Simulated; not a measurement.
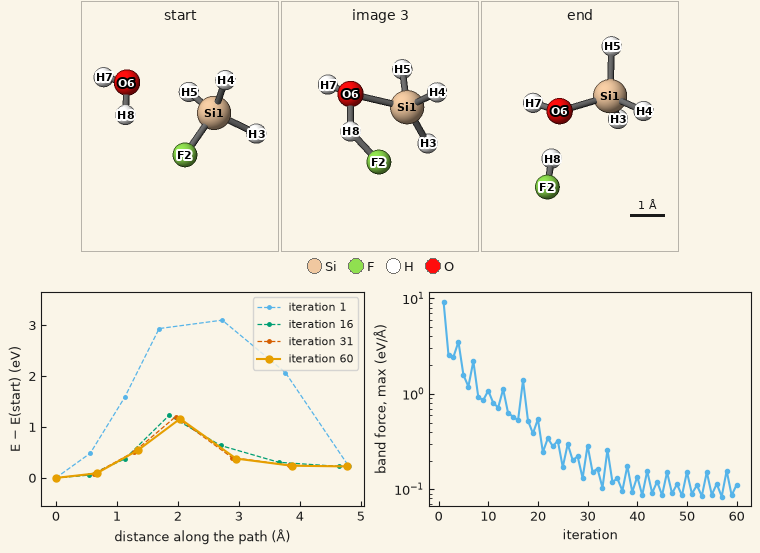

A search for the minimum-energy path of SiH$_{5}$OF, made up of SiH₃F and H₂O by the nudged elastic band. Images are numbered from 0 (start) to 6 (end). The plot follows the band through its iterations. A ball-and-stick model, seen from a free direction.

These are results of RKS PBE-D4/def2-mTZVP, not measurements. Set-up: 5 movable images; climbing image; force threshold 0.03 eV/Å; iteration limit 60; optimiser L-BFGS; largest step 0.5 Å; starting path through a guess of the saddle point.

Did the band converge, and can the barrier be trusted?

Answer. The result isn't final. The band hadn't converged when the run stopped after 60 iterations. The largest component of the band force went from 9.3 to 0.11 eV/Å. The barrier read from it is provisional, though the highest image hardly moved in the last two iterations. The step length is far from the usual. The first iteration put the highest image at 3.10 eV. The energy climbs by 1.16 eV to image 3 and then falls by 0.94 eV, so the end point sits at +0.23 eV.

Limits of the set-up: the start holds two separate molecules, 2.2 Å apart at their closest, whose relative position is a soft coordinate.

Cost: 8.6 min on 1 thread of Arm Neoverse V1, with other jobs on the host, peak memory 0.1 GiB.
